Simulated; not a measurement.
```xyz
9

Ge   -0.9422   -0.9572    1.0812
H    -0.9971   -0.1522   -0.5808
O     0.3125   -0.4263   -0.3660
C     1.0389    0.7503   -0.0976
H    -1.8982   -0.1149   -0.2554
H    -1.2424   -2.3122    0.3076
H     0.3816    1.5978    0.1452
H     1.6258    1.0123   -0.9816
H     1.7209    0.6024    0.7475
```

A transition-state structure; geometry: PBE0-D4/def2-TZVP.

All numbers below come from RKS PBE0-D4/def2-TZVPP.

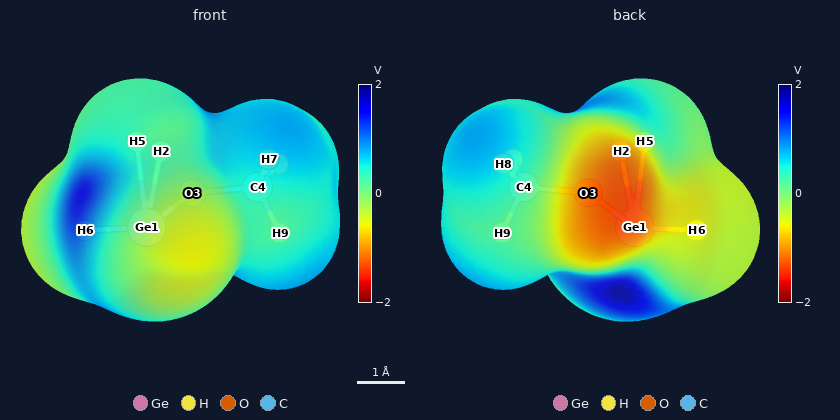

CH6GeO. The molecular electrostatic potential painted on the density surface at 0.002 e/bohr³, seen from the front and from behind; the colour scale runs from red (negative) to blue (positive).

Where is the surface potential most negative and most positive?

The most negative region (about −1.3 V) lies over O3, the most positive (about +1.7 V) over Ge1. O3 is a likely acceptor of a hydrogen bond.

Timing: the PBE0-D4/def2-TZVPP run behind this (9 atoms in its input) took 1.9 s (wall time) on 4 threads of Arm Neoverse V1. The host was shared with other jobs. The program was a development build.
